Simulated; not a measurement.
# TiTe2 monolayer (1T) under uniaxial strain along a, the zigzag direction, with the width clamped

Wanted: the shifts of the zone-centre modes of TiTe2 monolayer (1T) with strain.

Calculated with an electronic-structure code; DFT PBE, scalar-relativistic, plane waves, PAW; PAW set soft_1.

## Step 1: Starting point

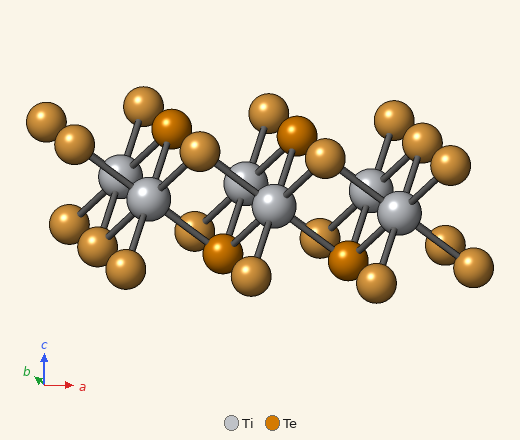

The cell as given, slightly off an axis (titanium light grey, tellurium orange). 2×1×1 cells are drawn. Some periodic images of atoms are drawn too.

The cell holds 3 atoms: 1 Ti and 2 Te. Its edges and angles: a = 3.730 Å, b = 3.730 Å, c = 30.424 Å, α = 90.0°, β = 90.0°, γ = 120.0°. Vacuum lies along c. The height across the vacuum is the one that the program set for its solve, not the one typed.

## Step 2: A rough relaxation first

A rough relaxation comes first, because large forces or stress need no tight tolerances yet. The program lengthens the typed cell of 20.0 Å along the normal to 30.4 Å, as its cut-off of the electrostatics needs, and moves no atom.

Contents of input.yaml:

```yaml
crystal:
  lattice:
    - [3.73, 0.0, 0.0]
    - [-1.865, 3.23027, 0.0]
    - [0.0, 0.0, 20.0]
  atoms:
    - { symbol: Ti, position: [0.0, 0.0, 0.5] }
    - { symbol: Te, position: [0.333333, 0.666667, 0.5828] }
    - { symbol: Te, position: [0.666667, 0.333333, 0.4172] }
  periodic: [true, true, false]
kpoints:
  mp_grid: { grid: [6, 6, 1] }
hamiltonian:
  xc: pbe
  pseudopotentials: { kind: paw, paw: { folder: soft_1 } }
scf:
  occupations: { method: gaussian, width: 0.1 }
output:
  forces: true
  stress: true
  eigenvalues: true
relax:
  adjacent_minimum: "off"
  f_tol: 0.05
  max_steps: 80
  cell: { stress_2d_tol: 0.02 }
```

The run is started by

```sh
> dft run input.yaml --threads 8 --pin off --max-ram 16384MiB --backend cpu --events-out ev --progress --plain --runs-dir out
```

Numbers of over 12 decimals in the logs are rounded to 6 here.

The program printed:

```text
[...]
F+E_penalty+E_count = -16461.83639175 eV   max|allowed force component| = 1.837e-5 eV/Å   (the final SCF, on the basis selected at the relaxed cell)
  cell:  # Å, volume = 376.6749 Å³
    - [3.781028, 0, 0]
    - [-1.890514, 3.274466, 0]
    - [0, 0, 30.424]
  atoms:
    - { symbol: Ti, position: [0, 0, 0.328688] }
    - { symbol: Te, position: [0.333333, 0.666667, 0.385354] }
    - { symbol: Te, position: [0.666667, 0.333333, 0.272021] }
[key lines of the parts left out:]
SCF converged after 7 iterations
Free energy (F): -16461.836392 eV
Fermi energy:    -4.963018 eV
P = ½ c Tr σ = -0.0025 N/m
```

The job ended after 3.7 s (8 threads of AMD EPYC 9B45 (Zen 5), shared host; peak memory 0.84 GiB).

Step by step:

| step | energy less that of the first step (eV) | largest force component (eV/Å) | volume (Å³) |
| --- | --- | --- | --- |
| 1 | 0.0000 | 0.8236 | 366.58 |
| 2 | 0.0149 | 0.7990 | 371.41 |
| 3 | -0.0789 | 0.0952 | 372.84 |
| 4 | -0.0808 | 0.0175 | 374.88 |
| 5 | -0.0810 | 0.0071 | 376.61 |
| 6 | -0.0810 | 0.0001 | 376.67 |
| 7* | -0.0814 | 0.0000 | 376.67 |

Relaxation steps marked * repeat the geometry before them on a plane-wave basis chosen anew for their cell, so energy and pressure can jump there. Relaxation step 2 was tried and not accepted.

Forces are held to the 12 operations that the run works with; a distortion that breaks them can't arise in this run.

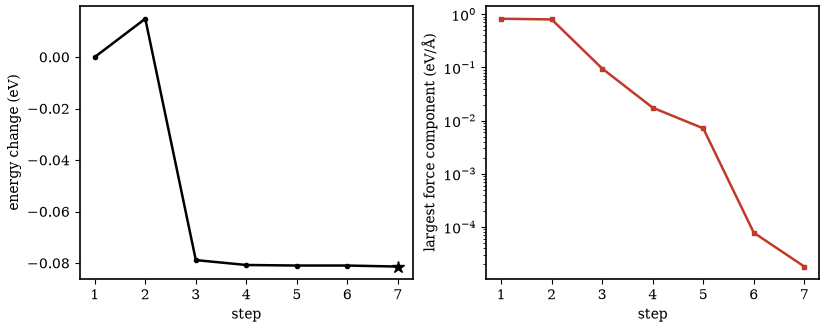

Energy and largest force along the relaxation. Stars mark steps on a basis chosen anew.

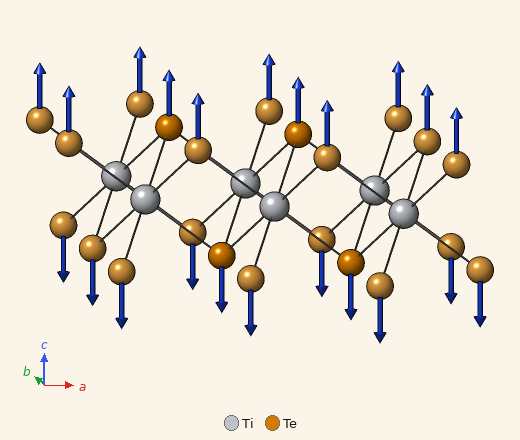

Displacements in the relaxation, exaggerated, measured against the changing cell; the longest in the cell stands for 0.07 Å. 2×1×1 cells are drawn. Some periodic images of atoms are drawn too.

| cell as run | before | after | change |
| --- | --- | --- | --- |
| a (Å) | 3.730 | 3.781 | +1.4 % |
| b (Å) | 3.730 | 3.781 | +1.4 % |

The atoms that moved most (Å, along periodic axes as changes of fractional coordinates times the final cell, across vacuum about the mean position):

| atom | dx | dy | dz | length |
| --- | --- | --- | --- | --- |
| Te3 | 0.000 | 0.000 | -0.068 | 0.068 |
| Te2 | 0.000 | 0.000 | 0.068 | 0.068 |

The relaxed structure:

```xyz
3
Lattice="3.7810 0.0000 0.0000 -1.8905 3.2745 0.0000 0.0000 0.0000 30.4240" Properties=species:S:1:pos:R:3
Ti    0.0000    0.0000   10.0000
Te    0.0000    2.1830   11.7240
Te    1.8905    1.0915    8.2760
```

Numbers from this step:

- gap on the k-mesh: 0 eV
- area per atom: 4.127 Å²

The relaxation ends with a largest force component of 1.8e-5 eV/Å.

## Step 3: Relaxation

Harmonic phonons are second derivatives at a point where the forces vanish, and they are wanted at zero stress, so atoms and cell are relaxed first.

Contents of input.yaml:

```yaml
crystal:
  lattice:
    - [3.781027672, 0.0, 0.0]
    - [-1.890513836, 3.2744660164, 0.0]
    - [0.0, 0.0, 30.424]
  atoms:
    - { symbol: Ti, position: [0.0, 0.0, 0.328687878] }
    - { symbol: Te, position: [0.3333333333, 0.6666666667, 0.3853542884] }
    - { symbol: Te, position: [0.6666666667, 0.3333333333, 0.2720214676] }
  periodic: [true, true, false]
kpoints:
  mp_grid: { grid: [12, 12, 1] }
hamiltonian:
  xc: pbe
  pseudopotentials: { kind: paw, paw: { folder: soft_1 } }
scf:
  occupations: { method: gaussian, width: 0.1 }
output:
  forces: true
  stress: true
  eigenvalues: true
  write_density: true
  write_potential: true
  elf: true
  volumetric_format: npy
relax:
  adjacent_minimum: "off"
  f_tol: 0.005
  max_steps: 80
  cell: { stress_2d_tol: 0.02 }
```

The program printed:

```text
[...]
Crystal: 3 atoms, lattice volume = 376.675 Å³
Basis set: ecut = 420 eV, 7361 PW (Γ), exchange–correlation on 54×54×432 points (8 copies of the dense FFT grid, shifted against one another)
Bands: 27, of which v1, the nominal top of the filled ones, is band 22 counted from 1 (21 counted from 0)
Symmetry: 12 space group operations
[...]
k-points: 19 of 144
[...]
SCF iter   9: F=-16461.851997 eV  HF=-16461.851997 eV  |F-HF|=8.61e-9  |Δ(HF+E_count)|=   1.52e-7  Δρ=8.39e-7  dr2=8.79e-9  ethr=2.27e-10  ⟨swp⟩=20.8  Hψ=4974  notcnv=0
SCF 1 converged in 9 iterations: F = -16461.851997 eV  dr2 = 8.79e-9
[...]
relax step   1: F+E_penalty+E_count = -16461.85199705 eV  Δ(F+E_penalty+E_count) = +0.000e0 eV  max|allowed force component| = 5.284e-2 eV/Å  Δτ_max = 0.0000 Å  P = -0.280 N/m  Ω = 376.675 Å³  fix = [c, alpha, beta]  reactions: c -0.000 N/m  (9 SCF iters, dr2 threshold 1.00e-7 eV, accepted)
Crystal: 3 atoms, lattice volume = 372.598 Å³
Basis set: ecut = 420 eV, 7337 PW (Γ), exchange–correlation on 54×54×432 points (8 copies of the dense FFT grid, shifted against one another)
[...]
SCF iter   6: F=-16461.853408 eV  HF=-16461.853408 eV  |F-HF|=6.82e-8  |Δ(HF+E_count)|=   1.52e-7  Δρ=1.84e-6  dr2=3.16e-8  ethr=3.97e-10  ⟨swp⟩=17.1  Hψ=5678  notcnv=0
SCF 2 converged in 6 iterations: F = -16461.853408 eV  dr2 = 3.16e-8
relax step   2: F+E_penalty+E_count = -16461.85340828 eV  Δ(F+E_penalty+E_count) = -1.411e-3 eV  max|allowed force component| = 9.831e-2 eV/Å  Δτ_max = 0.0272 Å  P = -0.313 N/m  Ω = 372.598 Å³  energy of the carried Pulay correction = +1.697e-4 eV  fix = [c, alpha, beta]  reactions: c -0.000 N/m  (6 SCF iters, dr2 threshold 1.75e-7 eV, accepted)
Crystal: 3 atoms, lattice volume = 372.505 Å³
[...]
SCF iter   6: F=-16461.854540 eV  HF=-16461.854540 eV  |F-HF|=1.13e-8  |Δ(HF+E_count)|=   4.20e-8  Δρ=1.26e-6  dr2=3.12e-8  ethr=6.82e-10  ⟨swp⟩=18.5  Hψ=5027  notcnv=0
SCF 3 converged in 6 iterations: F = -16461.854540 eV  dr2 = 3.12e-8
relax step   3: F+E_penalty+E_count = -16461.85454023 eV  Δ(F+E_penalty+E_count) = -1.132e-3 eV  max|allowed force component| = 2.134e-2 eV/Å  Δτ_max = 0.0091 Å  P = -0.139 N/m  Ω = 372.505 Å³  energy of the carried Pulay correction = +1.736e-4 eV  fix = [c, alpha, beta]  reactions: c -0.000 N/m  (6 SCF iters, dr2 threshold 3.00e-7 eV, accepted)
[...]
relax step   4: F+E_penalty+E_count = -16461.85474416 eV  Δ(F+E_penalty+E_count) = -2.039e-4 eV  max|allowed force component| = 5.185e-4 eV/Å  Δτ_max = 0.0005 Å  P = -0.022 N/m  Ω = 371.575 Å³  energy of the carried Pulay correction = +2.128e-4 eV  fix = [c, alpha, beta]  reactions: c -0.000 N/m  (6 SCF iters, dr2 threshold 2.85e-8 eV, accepted)
[...]
relax step   5: F+E_penalty+E_count = -16461.85476418 eV  Δ(F+E_penalty+E_count) = -2.002e-5 eV  max|allowed force component| = 4.403e-4 eV/Å  Δτ_max = 0.0007 Å  P = +0.000 N/m  Ω = 371.276 Å³  energy of the carried Pulay correction = +2.254e-4 eV  fix = [c, alpha, beta]  reactions: c +0.000 N/m  (5 SCF iters, dr2 threshold 6.79e-10 eV, accepted)
[...]
SCF iter   7: F=-16461.854532 eV  HF=-16461.854532 eV  |F-HF|=2.91e-11  |Δ(HF+E_count)|=  2.55e-11  Δρ=9.56e-9  dr2=5.85e-13  ethr=1.00e-12  ⟨swp⟩=13.8  Hψ=3715  notcnv=0
SCF 6 converged in 7 iterations: F = -16461.854532 eV  dr2 = 5.85e-13
relax step   6: F+E_penalty+E_count = -16461.85453189 eV  Δ(F+E_penalty+E_count) = +2.323e-4 eV  max|allowed force component| = 4.909e-4 eV/Å  Δτ_max = 0.0000 Å  P = +0.001 N/m  Ω = 371.276 Å³  fix = [c, alpha, beta]  reactions: c +0.000 N/m  stress off target by 1.04e-3 N/m on what of the cell is left free  SCF on the basis re-selected at this cell (its energy is not comparable with the rows above)  (7 SCF iters)
basis re-selected at this cell: Δ(F+E_penalty+E_count) = +2.323e-4 eV, ΔP = +0.001 N/m vs the last step (what re-selecting the basis moved, of the pressure what is left beyond the Pulay correction that the steps carried, after the strain that the cell walked since its last selection, with what the two solves' SCF thresholds leave and, on support functions, any second-order correction that the steps lacked; it is no m [...]
SCF converged after 7 iterations
Free energy (F): -16461.854532 eV
[...]
Internal energy: -16461.847964 eV  (E = F + TS)
E sigma→0 (E₀):  -16461.851248 eV
Entropy (-TS):   -0.006568 eV (-2.189 meV/atom)
Fermi energy:    -4.859837 eV
[...]
--- Forces (eV/Å), atoms counted from 1 ---
  atom   1  Ti     0.00000000     0.00000000     0.00000000
  atom   2  Te    -0.00000000     0.00000000     0.00049091
  atom   3  Te    -0.00000000    -0.00000000    -0.00049091
  max |Σ_I F_I| component: 9.25e-18 eV/Å
--- 2D stress c σ (N/m, compression-positive) ---
        0.001041       0.000000      -0.000000
       -0.000000       0.001041      -0.000000
       -0.000000      -0.000000       0.000000
  P = ½ c Tr σ = 0.0010 N/m
--- Band table (eV; the first three rows and the last of 19) ---
  k-point 0: bands = [... 18 lower, -6.3057, -6.2729, -4.4154, -4.4154, -4.3400, -3.6982, -3.6982, -1.4840, ... 1 higher]
  k-point 1: bands = [... 18 lower, -6.2954, -5.9310, -4.8838, -4.6415, -4.3898, -3.6839, -3.5468, -1.9357, ... 1 higher]
  k-point 2: bands = [... 18 lower, -6.2832, -6.0320, -5.7274, -5.0125, -4.4854, -3.6124, -3.3991, -2.5340, ... 1 higher]
  k-point 18: bands = [... 18 lower, -8.4507, -7.5412, -6.7788, -6.7788, -3.7766, -3.6323, -3.6323, -2.4209, ... 1 higher]
--- Relaxed structure (5 steps of the walk, 5 accepted, 1 SCFs on fresh bases) ---
[...]
cell:  # Å, volume = 371.2760 Å³
    - [3.753833, 0, 0]
    - [-1.876917, 3.250915, 0]
    - [0, 0, 30.424]
  atoms:
    - { symbol: Ti, position: [0, 0, 0.328687878] }
    - { symbol: Te, position: [0.333333, 0.666667, 0.385957] }
    - { symbol: Te, position: [0.666667, 0.333333, 0.271419] }
```

The job ended after 5.8 s (8 threads; peak memory 1.1 GiB).

Relaxation path:

| step | energy less that of the first step (eV) | largest force component (eV/Å) | volume (Å³) |
| --- | --- | --- | --- |
| 1 | 0.0000 | 0.0528 | 376.67 |
| 2 | -0.0014 | 0.0983 | 372.60 |
| 3 | -0.0025 | 0.0213 | 372.50 |
| 4 | -0.0027 | 0.0005 | 371.57 |
| 5 | -0.0028 | 0.0004 | 371.28 |
| 6* | -0.0025 | 0.0005 | 371.28 |

Relaxation steps marked * repeat the geometry before them on a plane-wave basis chosen anew for their cell, so energy and pressure can jump there.

Forces are held to the 12 operations that the run works with; a distortion that breaks them can't arise in this run.

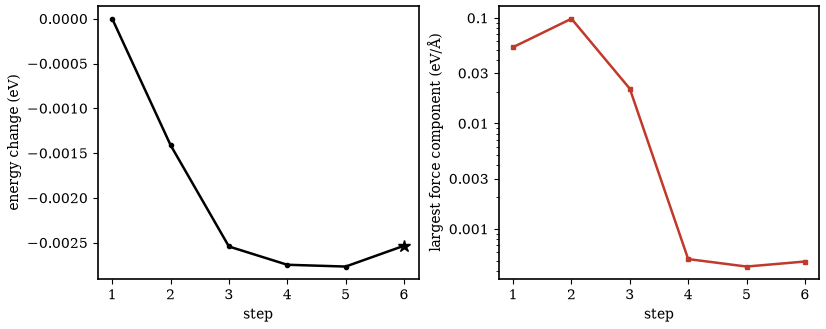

Energy and largest force along the relaxation. Stars mark steps on a basis chosen anew.

| cell as run | before | after | change |
| --- | --- | --- | --- |
| a (Å) | 3.781 | 3.754 | -0.7 % |
| b (Å) | 3.781 | 3.754 | -0.7 % |

The atoms that moved most (Å, along periodic axes as changes of fractional coordinates times the final cell, across vacuum about the mean position):

| atom | dx | dy | dz | length |
| --- | --- | --- | --- | --- |
| Te2 | 0.000 | 0.000 | 0.018 | 0.018 |
| Te3 | 0.000 | 0.000 | -0.018 | 0.018 |

The relaxed structure:

```xyz
3
Lattice="3.7538 0.0000 0.0000 -1.8769 3.2509 0.0000 0.0000 0.0000 30.4240" Properties=species:S:1:pos:R:3
Ti    0.0000    0.0000   10.0000
Te    0.0000    2.1673   11.7423
Te    1.8769    1.0836    8.2577
```

This step gave:

```yaml
area_per_atom: 4.068 Å²
```

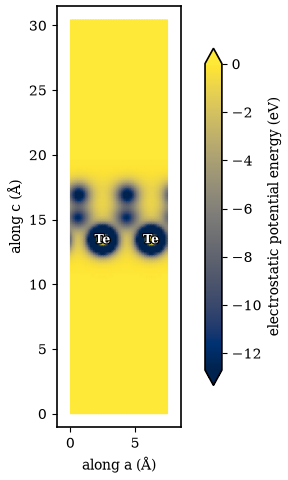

Electrostatic potential energy in the ac plane at fractional y = 0.333, with atoms of Te within 0.2 Å of it. With pseudopotentials it is smooth inside the atoms' cores, unlike the true potential.

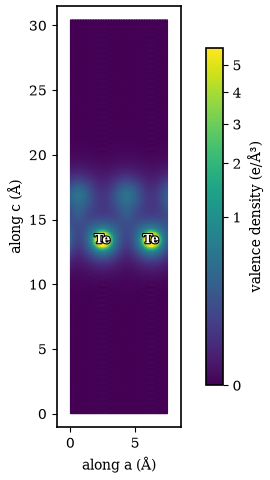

Valence density in the ac plane at fractional y = 0.333, with atoms of Te within 0.2 Å of it. It is the smooth field of the valence electrons, not physical close to the nuclei. The colour scale is stretched toward low values.

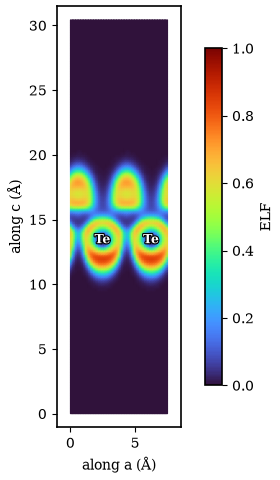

ELF in the ac plane at fractional y = 0.333, with atoms of Te within 0.2 Å of it. It is the smooth field of the valence electrons, not physical close to the nuclei.

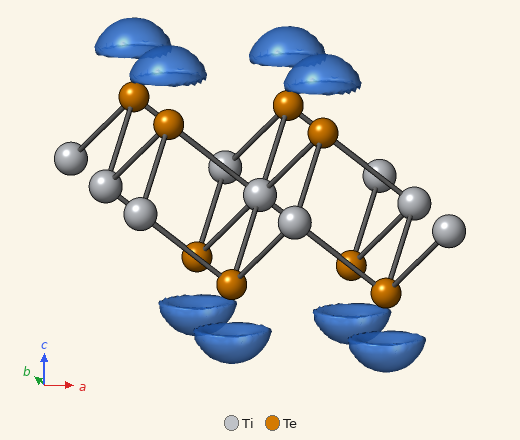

Surface of ELF = 0.77. 2×2×1 cells are drawn.

The relaxation ends with a largest force component of 4.9e-4 eV/Å.

## Step 4: Tight relaxation

Phonons need small forces and stress, so the relaxation is finished with tight tolerances on 12×12×1 k points.

input.yaml, the sections that differ from step 3:

```yaml
crystal:
  lattice:
    - [3.7538330906, 0.0, 0.0]
    - [-1.8769165453, 3.2509148181, 0.0]
    - [0.0, 0.0, 30.424]
  atoms:
    - { symbol: Ti, position: [0.0, 0.0, 0.328687878] }
    - { symbol: Te, position: [0.3333333333, 0.6666666667, 0.3859565477] }
    - { symbol: Te, position: [0.6666666667, 0.3333333333, 0.2714192083] }
  periodic: [true, true, false]
scf:
  occupations: { method: methfessel_paxton, width: 0.2 }
relax:
  adjacent_minimum: "off"
  f_tol: 0.001
  max_steps: 60
  cell: { stress_2d_tol: 0.002 }
# kpoints, hamiltonian, output: as in step 3
```

The program printed:

```text
[...]
Crystal: 3 atoms, lattice volume = 371.276 Å³
Basis set: ecut = 420 eV, 7313 PW (Γ), exchange–correlation on 54×54×432 points (8 copies of the dense FFT grid, shifted against one another)
Bands: 27, of which v1, the nominal top of the filled ones, is band 22 counted from 1 (21 counted from 0)
Symmetry: 12 space group operations
[...]
k-points: 19 of 144
[...]
--- Relaxed structure (3 steps of the walk, 2 accepted, 1 SCFs on fresh bases) ---
[...]
cell:  # Å, volume = 371.3066 Å³
    - [3.753988, 0.0, 0]
    - [-1.876994, 3.251049, 0]
    - [0, 0, 30.424]
  atoms:
    - { symbol: Ti, position: [0, 0, 0.328688] }
    - { symbol: Te, position: [0.333333, 0.666667, 0.385943] }
    - { symbol: Te, position: [0.666667, 0.333333, 0.271433] }
[key lines of the parts left out:]
SCF converged after 10 iterations
Free energy (F): -16461.850823 eV
Fermi energy:    -4.838961 eV
P = ½ c Tr σ = 0.0009 N/m
```

The job ended after 3.7 s (8 threads; peak memory 1.1 GiB; 25 s of CPU time).

Little changed from the start: no atom moved by 0.005 Å and no cell edge by 0.1 %.

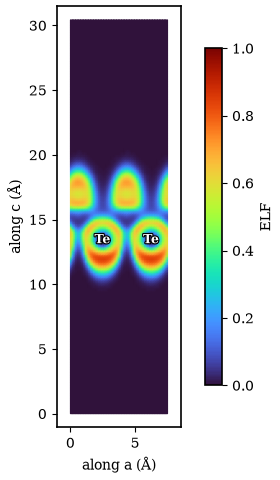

ELF in the ac plane at fractional y = 0.333, with atoms of Te within 0.2 Å of it. It is the smooth field of the valence electrons, not physical close to the nuclei.

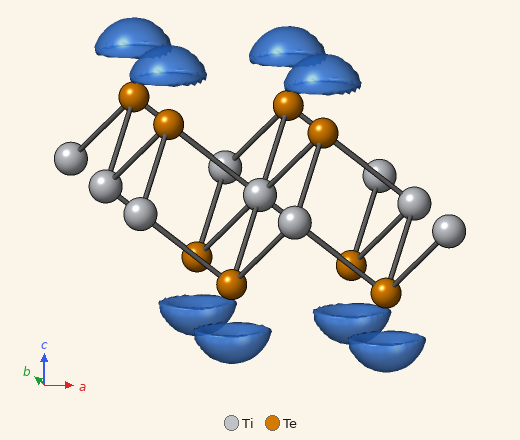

Surface of ELF = 0.77. 2×2×1 cells are drawn.

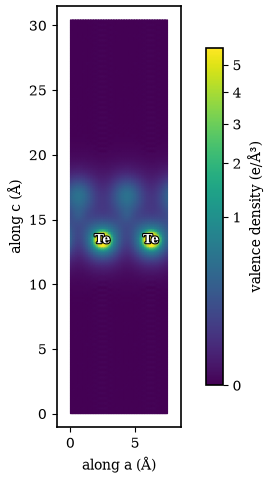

Valence density in the ac plane at fractional y = 0.333, with atoms of Te within 0.2 Å of it. It is the smooth field of the valence electrons, not physical close to the nuclei. The colour scale is stretched toward low values.

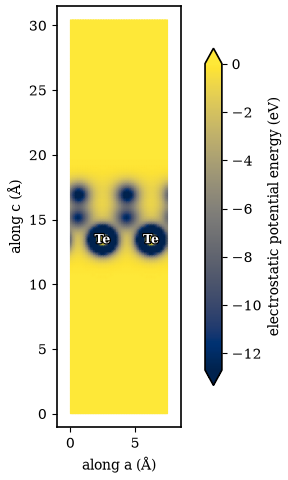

Electrostatic potential energy in the ac plane at fractional y = 0.333, with atoms of Te within 0.2 Å of it. With pseudopotentials it is smooth inside the atoms' cores, unlike the true potential.

The largest force component left is 0.038 meV/Å, within the tolerances set.

(Continued in part 2 of 2.)

[Logs are printed without paths, hosts, clocks, repeated set-up lines and the standing remarks that a program may print on its own settings, such as how far it seeks lower states.]

[Hosts, paths, dates, database ids (printed as entryN), source tags and the programs' standing remarks are cut or masked in the printed files.]
